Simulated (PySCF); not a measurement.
# Geometry relaxation of C4H11Si (charge +1)

The run: geometry relaxation of C4H11Si, charge +1, SMILES CC[Si+](C)C. Method and program: PBE0-D3(BJ)/def2-SVP geometry optimisation, gas phase (PySCF 2.14.0).

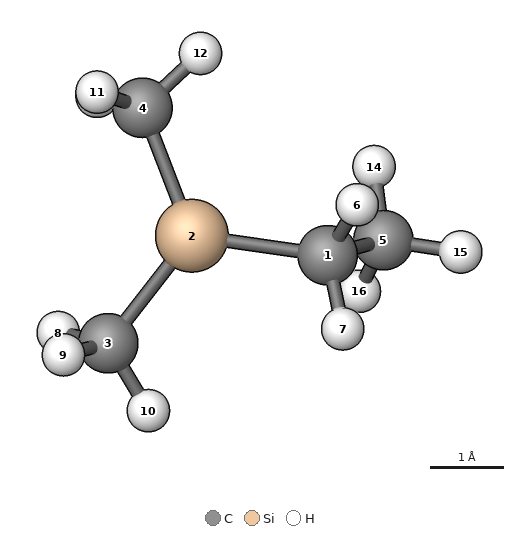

*The starting structure (ball-and-stick view, seen at a tilt; atoms are numbered from 1 in the order of the input).*

## Input
```
{"job": {"xc": "PBE0", "basis": "def2-SVP", "d3": "d3bj", "grid": 1, "kind": "geom"}, "charge": 1, "multiplicity": 1}
C      0.720070    -0.917214    -0.693451
Si    -0.475957     0.372791    -0.000650
C     -0.399697     2.152366    -0.606210
C     -1.675339    -0.120259     1.362522
C      1.926649    -1.151618     0.232531
H      0.206869    -1.872715    -0.838644
H      1.090504    -0.610946    -1.676577
H     -0.395421     2.859826     0.223358
H     -1.265382     2.395959    -1.221945
H      0.489887     2.343047    -1.208388
H     -2.706961    -0.080423     1.013346
H     -1.493401    -1.134317     1.721151
H     -1.607905     0.549720     2.219895
H      1.615897    -1.511375     1.209350
H      2.578692    -1.900438    -0.207987
H      2.503612    -0.241271     0.368965
```

The first line tells a small driver script what to run in PySCF; the rest is the geometry in Å.

Run as:
```bash
OMP_NUM_THREADS=1 python <driver script> task.json out
```

## Log
```
step   0  E = -447.76634986  max force = 0.019162
step   1  E = -447.77085666  max force = 0.005240
step   2  E = -447.77139219  max force = 0.002725
step   3  E = -447.77151198  max force = 0.001382
step   4  E = -447.77154453  max force = 0.000515
step   5  E = -447.77155836  max force = 0.000366
optimisation converged
```

## Trajectory as extended XYZ (Å, eV, eV/Å), 6 frames, from step=0 to step=5
```
16
Properties=species:S:1:pos:R:3:forces:R:3 step=0 energy=-12184.34299
C     0.7201   -0.9172   -0.6935   -0.2256   0.4413   0.2659
Si   -0.4760    0.3728   -0.0006    0.0756  -0.0646  -0.0218
C    -0.3997    2.1524   -0.6062    0.2517  -0.9853   0.3871
C    -1.6753   -0.1203    1.3625    0.8664   0.0884  -0.6558
C     1.9266   -1.1516    0.2325   -0.4706   0.3191   0.0191
H     0.2069   -1.8727   -0.8386   -0.3891  -0.1764   0.0044
H     1.0905   -0.6109   -1.6766   -0.1006   0.2640  -0.2700
H    -0.3954    2.8598    0.2234   -0.1164   0.1874   0.4369
H    -1.2654    2.3960   -1.2220   -0.5096  -0.0050  -0.2449
H     0.4899    2.3430   -1.2084    0.2964  -0.1266  -0.2085
H    -2.7070   -0.0804    1.0133   -0.4609   0.1302  -0.2874
H    -1.4934   -1.1343    1.7211    0.1647  -0.3427  -0.0296
H    -1.6079    0.5497    2.2199    0.0597   0.4296   0.2539
H     1.6159   -1.5114    1.2093   -0.0489  -0.2019   0.4610
H     2.5787   -1.9004   -0.2080    0.2486  -0.2995  -0.2012
H     2.5036   -0.2413    0.3690    0.3585   0.3422   0.0908
16
Properties=species:S:1:pos:R:3:forces:R:3 step=1 energy=-12184.46563
C     0.7965   -0.7565   -0.8194   -0.0426   0.0762  -0.1053
Si   -0.4504    0.3355   -0.0042   -0.2319  -0.0485   0.2695
C    -0.7133    2.1136   -0.3969    0.2630  -0.0138  -0.2002
C    -1.4705   -0.3627    1.3595    0.0605   0.0461  -0.0574
C     2.0126   -0.9820    0.1063   -0.0114  -0.0093   0.0569
H     0.3019   -1.7269   -1.0170   -0.0261   0.0757   0.0156
H     1.1119   -0.3478   -1.7938   -0.0313   0.0310   0.0481
H    -0.7811    2.7384    0.5110   -0.0042  -0.1304   0.0169
H    -1.6623    2.2610   -0.9490    0.0279  -0.1183   0.0373
H     0.1025    2.4874   -1.0353   -0.0482   0.0692  -0.0054
H    -2.5326   -0.3686    1.0460    0.0379   0.0173  -0.0033
H    -1.1870   -1.3858    1.6424    0.0214  -0.0123  -0.0247
H    -1.4195    0.2927    2.2476   -0.0095  -0.0151  -0.0373
H     1.7229   -1.3986    1.0835    0.0177  -0.0111  -0.0103
H     2.6914   -1.7068   -0.3676   -0.0219   0.0301   0.0149
H     2.5862   -0.0601    0.2807   -0.0013   0.0131  -0.0153
16
Properties=species:S:1:pos:R:3:forces:R:3 step=2 energy=-12184.48020
C     0.7793   -0.7293   -0.8165   -0.0666  -0.1401   0.0134
Si   -0.4720    0.3146    0.0309    0.0723   0.0684  -0.0454
C    -0.6657    2.0790   -0.4163    0.0559   0.0632   0.0036
C    -1.4932   -0.3767    1.3860   -0.0032   0.0306  -0.0081
C     2.0026   -0.9546    0.1003   -0.0025  -0.0146   0.0059
H     0.2944   -1.6975   -1.0380    0.0446  -0.0301  -0.0162
H     1.0785   -0.2839   -1.7786   -0.0269   0.0416   0.0273
H    -0.7323    2.7113    0.4843   -0.0428   0.0186   0.0005
H    -1.6109    2.2189   -0.9735   -0.0334  -0.0145   0.0167
H     0.1570    2.4312   -1.0575   -0.0274  -0.0236   0.0241
H    -2.5530   -0.3737    1.0686    0.0009   0.0000  -0.0009
H    -1.2141   -1.4031    1.6626    0.0170  -0.0005  -0.0217
H    -1.4408    0.2754    2.2750   -0.0036  -0.0048   0.0009
H     1.7287   -1.4040    1.0672    0.0028  -0.0065  -0.0043
H     2.6942   -1.6503   -0.3953    0.0149   0.0052   0.0071
H     2.5565   -0.0244    0.2945   -0.0020   0.0070  -0.0030
16
Properties=species:S:1:pos:R:3:forces:R:3 step=3 energy=-12184.48346
C     0.7799   -0.7395   -0.8155   -0.0317  -0.0711  -0.0085
Si   -0.4622    0.3231    0.0236    0.0209   0.0228  -0.0033
C    -0.6743    2.0888   -0.4120    0.0624   0.0239  -0.0109
C    -1.4817   -0.3687    1.3767   -0.0130   0.0098   0.0236
C     2.0018   -0.9650    0.1040   -0.0039   0.0147   0.0031
H     0.2946   -1.7078   -1.0358    0.0130   0.0015  -0.0065
H     1.0803   -0.2943   -1.7767    0.0077   0.0179  -0.0005
H    -0.7510    2.7151    0.4920   -0.0195   0.0021   0.0008
H    -1.6252    2.2153   -0.9632   -0.0211  -0.0177   0.0012
H     0.1401    2.4555   -1.0541   -0.0125   0.0064   0.0038
H    -2.5414   -0.3664    1.0594   -0.0046  -0.0028   0.0023
H    -1.1992   -1.3958    1.6476    0.0034   0.0002  -0.0077
H    -1.4296    0.2803    2.2677   -0.0078  -0.0082   0.0075
H     1.7264   -1.4116    1.0716   -0.0043  -0.0029  -0.0043
H     2.6950   -1.6620   -0.3876    0.0074   0.0035  -0.0046
H     2.5557   -0.0342    0.2959    0.0038   0.0000   0.0041
16
Properties=species:S:1:pos:R:3:forces:R:3 step=4 energy=-12184.48435
C     0.7794   -0.7431   -0.8160   -0.0161  -0.0191  -0.0128
Si   -0.4578    0.3258    0.0248    0.0029  -0.0003   0.0059
C    -0.6728    2.0915   -0.4121    0.0265  -0.0018   0.0087
C    -1.4798   -0.3654    1.3780   -0.0029   0.0145   0.0107
C     2.0013   -0.9682    0.1038   -0.0050   0.0116   0.0049
H     0.2961   -1.7110   -1.0411    0.0013   0.0074  -0.0007
H     1.0812   -0.2919   -1.7743    0.0068   0.0026  -0.0036
H    -0.7587    2.7176    0.4914   -0.0066   0.0009  -0.0034
H    -1.6269    2.2059   -0.9615   -0.0066  -0.0109  -0.0054
H     0.1368    2.4653   -1.0553   -0.0021   0.0074  -0.0026
H    -2.5396   -0.3625    1.0603   -0.0006  -0.0026  -0.0021
H    -1.1972   -1.3935    1.6441    0.0004  -0.0025  -0.0014
H    -1.4290    0.2794    2.2721   -0.0015  -0.0057   0.0030
H     1.7255   -1.4202    1.0687   -0.0002  -0.0037  -0.0013
H     2.6981   -1.6604   -0.3898    0.0025   0.0031  -0.0049
H     2.5524   -0.0366    0.3006    0.0012  -0.0008   0.0049
16
Properties=species:S:1:pos:R:3:forces:R:3 step=5 energy=-12184.48472
C     0.7782   -0.7437   -0.8173   -0.0033   0.0097  -0.0113
Si   -0.4552    0.3266    0.0278    0.0006  -0.0059   0.0013
C    -0.6698    2.0913   -0.4121   -0.0041  -0.0061   0.0188
C    -1.4786   -0.3632    1.3812    0.0039   0.0058   0.0053
C     1.9997   -0.9695    0.1030   -0.0031   0.0023   0.0034
H     0.2967   -1.7108   -1.0480   -0.0035   0.0026   0.0020
H     1.0811   -0.2860   -1.7725    0.0034  -0.0068  -0.0021
H    -0.7642    2.7195    0.4891   -0.0004   0.0023  -0.0052
H    -1.6249    2.1951   -0.9630    0.0031  -0.0017  -0.0084
H     0.1372    2.4692   -1.0558    0.0026   0.0027  -0.0025
H    -2.5382   -0.3595    1.0627    0.0008  -0.0013  -0.0031
H    -1.1965   -1.3926    1.6437   -0.0025  -0.0013   0.0023
H    -1.4281    0.2780    2.2777    0.0017  -0.0017  -0.0004
H     1.7242   -1.4297    1.0641    0.0008  -0.0036  -0.0015
H     2.7006   -1.6548   -0.3946    0.0013   0.0029  -0.0025
H     2.5470   -0.0372    0.3077   -0.0012   0.0001   0.0038
```

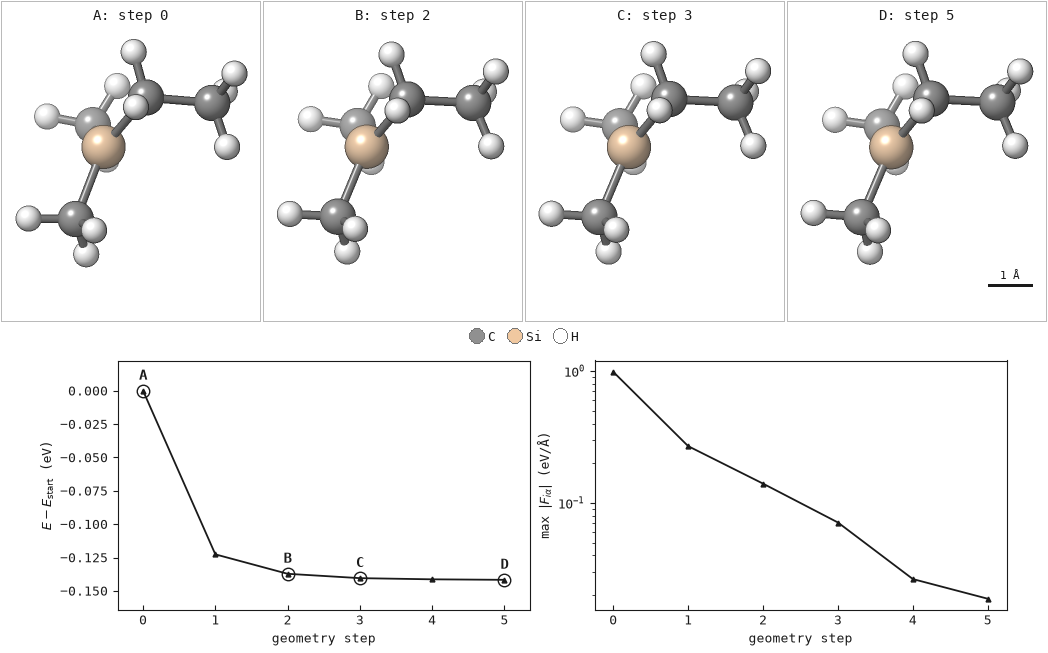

*Frames of the relaxation (ball-and-stick view, seen at a tilt) above the curves, on which the letters mark them (steps are counted from 0).*

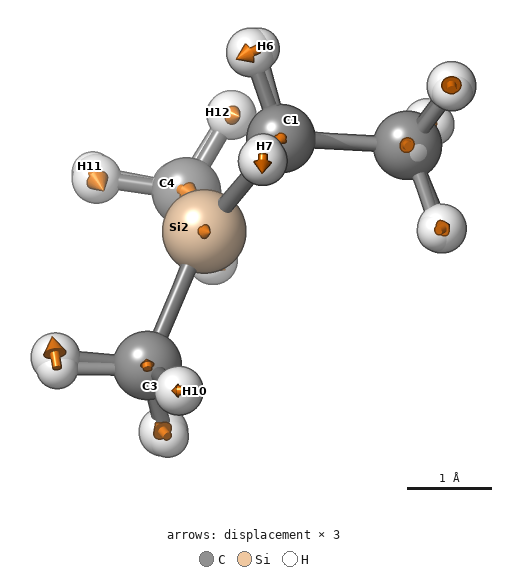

*Start (faint) and end (solid) with the displacements as orange arrows, magnified 3 times (ball-and-stick view, seen at a tilt). The two geometries are laid on each other by the best rigid fit.*

Over 5 geometry steps the energy falls by 0.142 eV. Largest force component: 0.99 eV/Å at the start, 0.019 eV/Å at the end. The atom that moves furthest after the best rigid fit is H9 (0.15 Å). By element the largest moves are H 0.15 Å, C 0.11 Å, Si 0.06 Å. Distances before and after: C1–Si2 1.891 → 1.839 Å, Si2–C3 1.881 → 1.831 Å, C3–H9 1.090 → 1.107 Å, C1–H6 1.094 → 1.105 Å. Among the angles that change: Si2–C3–H9 111.2° → 108.1°, C5–C1–H7 108.5° → 111.1°, Si2–C4–H11 111.2° → 108.7°. (Atoms are counted from 1 in the order of the input.)

## Key numbers

| quantity | value |
| --- | --- |
| outcome | converged |
| total energy | −447.771558 hartree |
| point group | C1 |
| hardware | 1 CPU thread, shared host |
| wall time | 28 s |
| peak memory | 0.63 GiB |

Hardware used: one thread of Arm Neoverse V2. The machine was shared with other jobs.
